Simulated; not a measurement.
FH$_{3}$OSi$_{2}$ (SMILES O=[SiH][SiH2]F)

Input file:

```
crystal:
  periodic: [false, false, false]
  atoms:
    - {symbol: O, position_ang: [-1.591941, 1.220006, -1.492831]}
    - {symbol: Si, position_ang: [-0.436012, 1.187555, -0.503827]}
    - {symbol: Si, position_ang: [0.294478, -0.886481, 0.349609]}
    - {symbol: F, position_ang: [1.523764, -0.650936, 1.351211]}
    - {symbol: H, position_ang: [0.275808, 2.414188, -0.032198]}
    - {symbol: H, position_ang: [0.745752, -1.750865, -0.767294]}
    - {symbol: H, position_ang: [-0.811848, -1.533467, 1.095330]}
basis:
  gaussian: {orbitals: def2-TZVPP}
hamiltonian: {xc: pbe0, dispersion: d4}
output: {orbitals: {seedname: orbitals}}
```

Command:

```sh
dft run in.yaml --threads 2 --pin off --events-out ev --progress --plain --max-ram 4352MiB
```

Geometry: PBE0-D4/def2-TZVP.

The calculation used RKS PBE0-D4/def2-TZVPP.

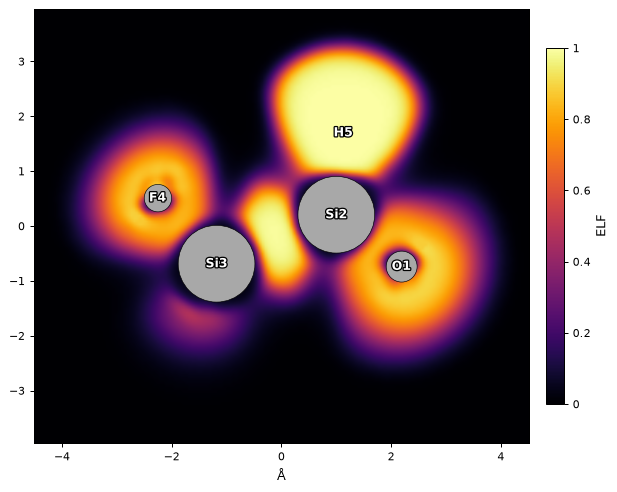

Figure 1. Electron localisation function on the plane of atoms Si2, Si3 and F4. Grey discs cover the atomic cores.

Describe what can be read from this map.

Answer. The section cuts through O, Si, F and H sites.
Si–O (1.52 Å): the ELF peaks at about 0.85 between the atoms, as expected for a short, strongly polar bond.
Si–F (1.60 Å): the ELF peaks at about 0.85 in the valence shell of F, 0.6 Å from its nucleus, and is about 0.50 at the midpoint.
Si–Si (2.36 Å): the ELF peaks at about 1 between the atoms (localised, covalent bonding).
Si–H (1.49 Å): the ELF climbs to about 1 towards the hydrogen, as it does in any bond to H.
The ELF also peaks beside O1 and F4, away from the bonds: lone-pair regions.

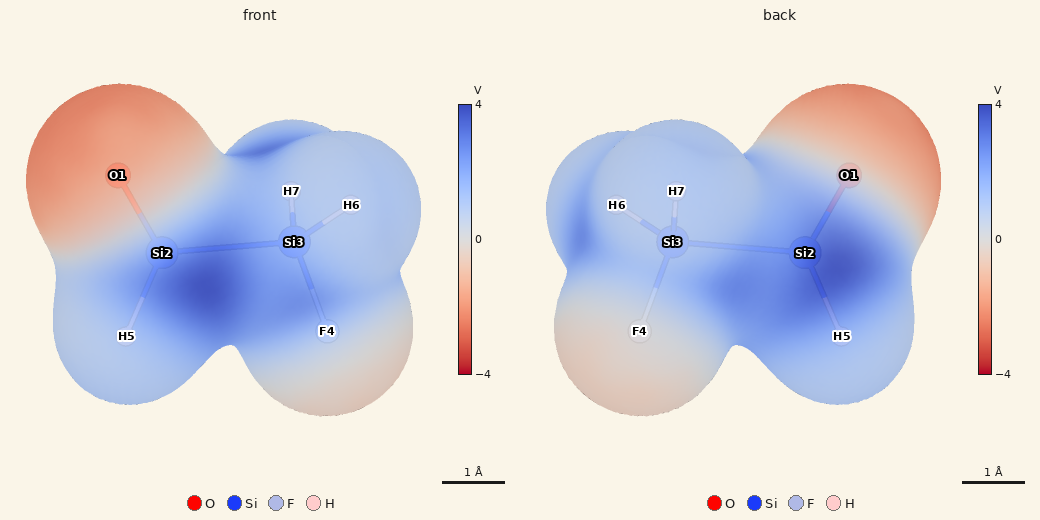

Figure 2. The electrostatic potential painted on the density surface at 0.004 e/bohr³, seen from the front and from behind; red is negative and blue positive.

Where is the surface potential most negative and most positive?

Answer. The most negative region (about −2.3 V) lies over O1, the most positive (about +3.8 V) over Si2. O1 is a likely acceptor of a hydrogen bond.

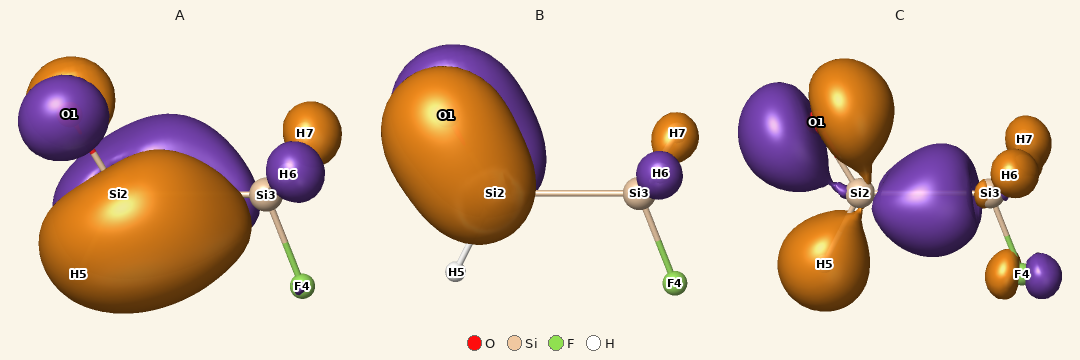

Figure 3. Three frontier orbitals at ±0.1 Å⁻³ᐟ² (orange and purple are the two phases), in no order.

Which picture is the HOMO−1, the HOMO and the LUMO?

Answer. B is the HOMO−1 (−9.14 eV). It lies mainly on O1 (about 70 %) and Si2 (about 25 %). C is the HOMO (−7.91 eV). By Hirshfeld shares it lies mainly on O1 (about 50 %), Si2 (about 20 %), Si3 (about 15 %) and H5 (about 10 %). A is the LUMO (−2.65 eV). Its weight (Hirshfeld) is mainly on Si2 (about 60 %), O1 (about 15 %) and Si3 (about 15 %).

What is the HOMO–LUMO gap?

Answer. 5.26 eV between the orbital energies.

Time and hardware: the PBE0-D4/def2-TZVPP run behind this (7 atoms in its input) took 2.8 s of wall time on 2 threads of Arm Neoverse V1. The host was shared, so the time is rough. The program was a development build.
